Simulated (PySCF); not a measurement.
# NMR shielding calculation of C$_{5}$H$_{3}$NP$_{2}$

C$_{5}$H$_{3}$NP$_{2}$, computed with GIAO LDA/aug-pcSseg-1 NMR shielding, non-relativistic, IEF-PCM benzene (PySCF 2.14.0).

The geometry comes from this level: GFN2-xTB. It belongs to a series of runs on one base structure; here: solvent benzene; LDA/aug-pcSseg-1. Figures and captions count atoms from 1; the log counts them from 0 in places.

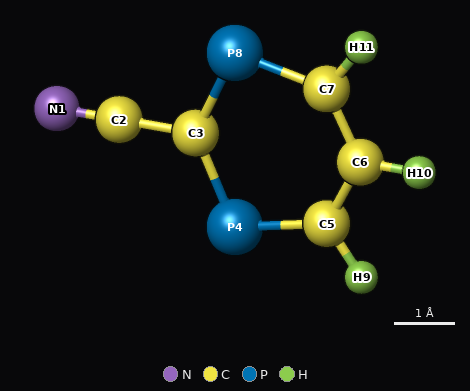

**Figure 1.** The structure as given in the input (ball-and-stick view, seen at a tilt; atoms are numbered from 1 in the order of the input). Bond lengths as drawn: C–C 1.38 to 1.41 Å, C–H 1.08 Å, C–N 1.15 Å and C–P 1.73 to 1.75 Å.

Input:
```
{"job": {"kind": "nmr", "xc": "LDA", "basis": "aug-pcSseg-1", "solvent": "benzene", "pop": false}, "charge": 0, "multiplicity": 1}
N      3.971480    -0.041597    -0.181374
C      2.824261    -0.029555    -0.131332
C      1.417217    -0.014813    -0.067398
P      0.720612     1.573745     0.176459
C     -0.978234     1.233792     0.206539
C     -1.619312     0.017325     0.071743
C     -1.018910    -1.212289    -0.119362
P      0.667960    -1.587926    -0.245944
H     -1.603719     2.107181     0.350691
H     -2.702844     0.028993     0.120001
H     -1.673086    -2.072186    -0.205987
```

The first line tells a small driver script what to run in PySCF; the rest is the geometry in Å.

Machine: 1 CPU thread, shared host.

Launched with:
```bash
OMP_NUM_THREADS=1 python <driver script> task.json out
```

Log:
```
coarse grid: 11600 points
cycle   1  E = -924.8686043476  dE =  1.129e+00  |g| = 6.253e-01  |ddm| = 1.036e+01
cycle   2  E = -924.3855797117  dE =  4.830e-01  |g| = 1.440e+00  |ddm| = 5.467e+00
cycle   3  E = -924.9421245007  dE = -5.565e-01  |g| = 3.230e-01  |ddm| = 4.392e+00
cycle   4  E = -924.9628790024  dE = -2.075e-02  |g| = 1.345e-01  |ddm| = 1.145e+00
cycle   5  E = -924.9676076193  dE = -4.729e-03  |g| = 3.025e-02  |ddm| = 4.242e-01
cycle   6  E = -924.9678212052  dE = -2.136e-04  |g| = 1.205e-02  |ddm| = 1.541e-01
cycle   7  E = -924.9678415503  dE = -2.035e-05  |g| = 9.331e-03  |ddm| = 5.132e-02
cycle   8  E = -924.9678686157  dE = -2.707e-05  |g| = 6.498e-04  |ddm| = 3.198e-02
cycle   9  E = -924.9678687038  dE = -8.813e-08  |g| = 1.526e-04  |ddm| = 2.494e-03
final grid: 107000 points
cycle  10  E = -925.0343549762  dE = -2.530e-05  |g| = 2.623e-03  |ddm| = 1.773e-01
cycle  11  E = -925.0343494366  dE =  5.540e-06  |g| = 4.959e-03  |ddm| = 3.720e-02
cycle  12  E = -925.0343559796  dE = -6.543e-06  |g| = 1.478e-03  |ddm| = 2.400e-02
cycle  13  E = -925.0343567530  dE = -7.734e-07  |g| = 3.746e-04  |ddm| = 5.952e-03
cycle  14  E = -925.0343567817  dE = -2.873e-08  |g| = 2.034e-04  |ddm| = 1.967e-03
cycle  15  E = -925.0343567897  dE = -7.970e-09  |g| = 7.751e-05  |ddm| = 5.249e-04
cycle  16  E = -925.0343567909  dE = -1.192e-09  |g| = 2.497e-05  |ddm| = 2.661e-04
cycle  17  E = -925.0343567910  dE = -1.592e-10  |g| = 7.371e-06  |ddm| = 1.655e-04
```

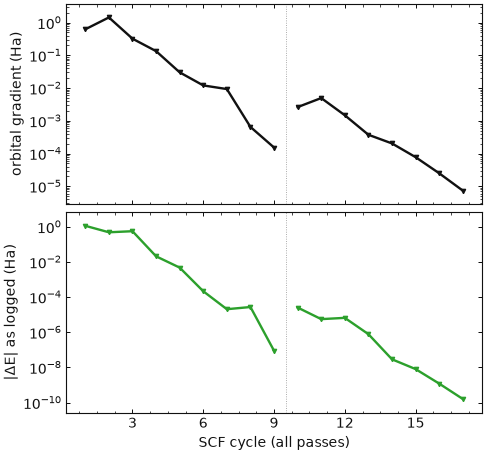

**Figure 2.** Convergence of the self-consistent field: orbital gradient and size of the energy change against the SCF cycle. The dotted line marks the change from a coarse to the final integration grid. The first 9 cycles use a coarse grid, the final grid takes over at cycle 10, and the field converges after 17 cycles in all.

```
converged SCF energy = -925.0343567910

GIAO shielding tensors (ppm)
atom      isotropic    diamagn.    paramagn.     s11        s22        s33       span
  0 N      -69.868     318.645    -388.513   -190.171   -167.566    148.133    338.304
  1 C       47.281     258.610    -211.329    -72.622    -60.561    275.025    347.648
  2 C        5.217     244.638    -239.421   -212.597     48.658    179.590    392.187
  3 P      -30.456     964.287    -994.742   -433.980   -156.446    499.058    933.038
  4 C       15.685     278.342    -262.657   -145.420     11.095    181.380    326.801
  5 C       45.197     253.678    -208.481    -66.977     13.884    188.684    255.660
  6 C       15.694     278.307    -262.613   -145.390     11.086    181.387    326.777
  7 P      -30.390     964.283    -994.672   -433.911   -156.428    499.170    933.081
  8 H       21.518      32.436     -10.919     18.449     19.730     26.375      7.926
  9 H       22.645      14.608       8.036     18.127     23.073     26.733      8.606
 10 H       21.518      32.432     -10.914     18.451     19.729     26.375      7.924
```

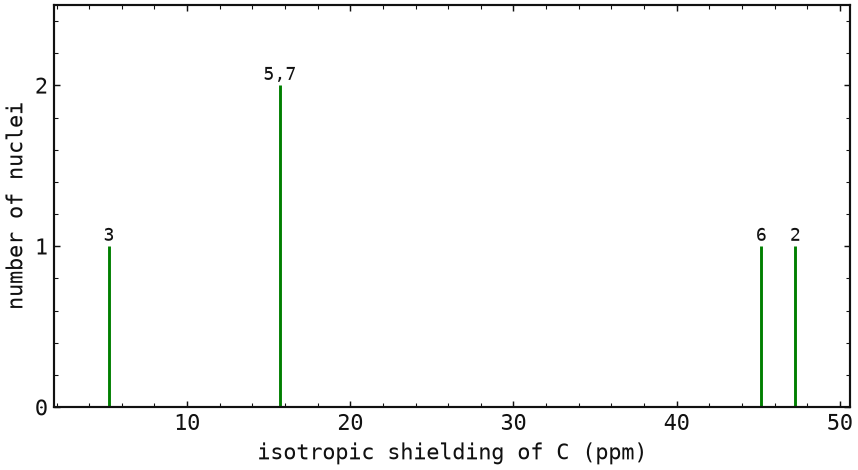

**Figure 3.** Isotropic shieldings of the carbon nuclei in this fixed geometry, labelled by atom number; shielding grows to the right, so chemical shift grows to the left. The least shielded is C3 (5.2 ppm), the most shielded C2 (47.3 ppm).

Key numbers:

```json
{"quantity": "outcome", "value": "converged"}
{"quantity": "total energy", "value": "−925.034357 hartree"}
{"quantity": "HOMO", "value": "−6.96 eV"}
{"quantity": "LUMO", "value": "−3.74 eV"}
{"quantity": "dipole moment", "value": "7.12 D"}
{"quantity": "isotropic shielding, N", "value": "−69.9 ppm"}
{"quantity": "isotropic shielding, C", "value": "5.2 to 47.3 ppm"}
{"quantity": "isotropic shielding, P", "value": "−30.5 to −30.4 ppm"}
{"quantity": "isotropic shielding, H", "value": "21.5 to 22.6 ppm"}
{"quantity": "wall time", "value": "15 s"}
{"quantity": "peak memory", "value": "0.84 GiB"}
```

Remarks:

Settings chosen away from the usual ones: solvent benzene; LDA/aug-pcSseg-1.

Hardware used: one thread of Arm Neoverse V2. The machine was shared with other jobs.
